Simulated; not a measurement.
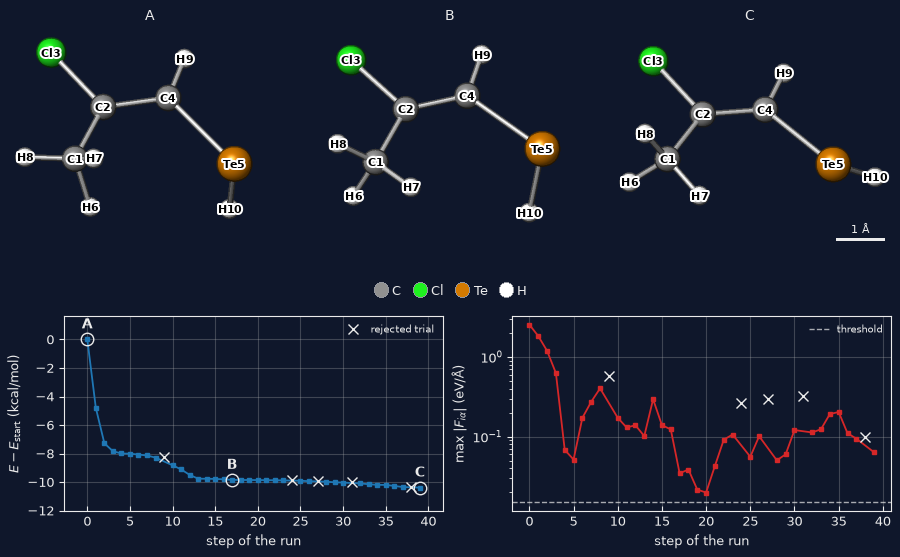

Frames of a relaxation of C$_{3}$H$_{5}$ClTe, marked on the history of the run. Style: ball-and-stick. Shown at a tilt.

The run was meant to prepare an end point of a later path (torsion) calculation, from a guessed geometry; whether the relaxed structure still is that end point isn't judged here.

Computed with RKS PBE0-D4/def2-SVP.

Input
```yaml
crystal:
  periodic: [false, false, false]
  atoms:
    - { symbol: C, position_ang: [-0.4424, -1.1141, -0.5458] }
    - { symbol: C, position_ang: [0.015, -0.4264, 0.6973] }
    - { symbol: Cl, position_ang: [-0.3239, -1.2042, 2.2298] }
    - { symbol: C, position_ang: [0.7752, 0.7415, 0.6763] }
    - { symbol: Te, position_ang: [1.1575, 1.793, -1.1234] }
    - { symbol: H, position_ang: [-1.1971, -0.3708, -1.0772] }
    - { symbol: H, position_ang: [0.3843, -1.3079, -1.2282] }
    - { symbol: H, position_ang: [-0.9879, -1.9942, -0.3238] }
    - { symbol: H, position_ang: [1.0526, 1.18, 1.6552] }
    - { symbol: H, position_ang: [-0.3502, 2.6517, -0.9573] }
basis:
  gaussian: { orbitals: def2-SVP }
hamiltonian:
  xc: pbe0
  dispersion: d4
relax:
  f_tol: 0.015
  max_steps: 40
output:
  orbitals: {}
```

Run as
```bash
dft run input.yaml --threads 2 --pin off --max-ram 3072MiB --backend cpu --events-out ev --progress --plain --runs-dir out
```

> What happens along the run?

The relaxation stopped without meeting its thresholds, so the last structure isn't shown to be converged. It used up its limit of 40 steps. Over 34 accepted moves (39 points after the start) the energy falls by 10.4 kcal/mol. Largest force component: 2.5 eV/Å at the start, 0.064 eV/Å at the end. The line search rejected the trial steps at points 9, 24, 27, 31, 38 of the run, counted from 0. H6 moves most after the best rigid fit: 1.38 Å. Largest moves by element: H 1.38 Å, C 0.28 Å, Cl 0.25 Å, Te 0.12 Å. Among the contacts that change: C1–H6 1.185 → 1.101 Å, Te5–H10 1.743 → 1.668 Å, C2–C4 1.394 → 1.337 Å, C1–H8 1.059 → 1.102 Å. Among the angles between lasting bonds that change: C1–C2–C4 122.7° → 128.9°, Te5–C4–H9 120.6° → 116.1°, C1–C2–Cl3 117.7° → 113.4°. Among other motions, groups turn about C1–C2 by about 65°, C4–Te5 by about 45°. Cost: 3.1 min on 2 threads of Intel(R) Xeon(R) Platinum 8259CL CPU @ 2.50GHz (Skylake/Cascade Lake), on a shared host, peak memory 0.31 GiB. From step 0 to 17: H atoms move most (0.88 Å), energy −9.85 kcal/mol. From step 17 to 39: H10 moves most (1.30 Å), energy −0.54 kcal/mol.

```tsv
step	E − E(0), kcal/mol	largest force component, eV/Å	note
0	0.00	2.5368	
1	-4.80	1.8263	
2	-7.28	1.1928	
3	-7.83	0.6271	
4	-7.99	0.0683	
5	-8.01	0.0517	
6	-8.07	0.1726	
7	-8.13	0.2742	
8	-8.28	0.4032	
9	-8.27	0.5764	rejected
10	-8.82	0.1724	
12	-9.49	0.1391	
13	-9.76	0.1018	
15	-9.78	0.1396	
16	-9.81	0.1235	
18	-9.85	0.0387	
19	-9.86	0.0217	
21	-9.86	0.0432	
22	-9.87	0.0918	
24	-9.87	0.2676	rejected
25	-9.91	0.0561	
27	-9.92	0.2939	rejected
28	-9.97	0.0506	
30	-10.03	0.1211	
31	-10.01	0.3224	rejected
33	-10.15	0.1240	
34	-10.19	0.1921	
36	-10.27	0.1106	
37	-10.35	0.0945	
39	-10.39	0.0638
```
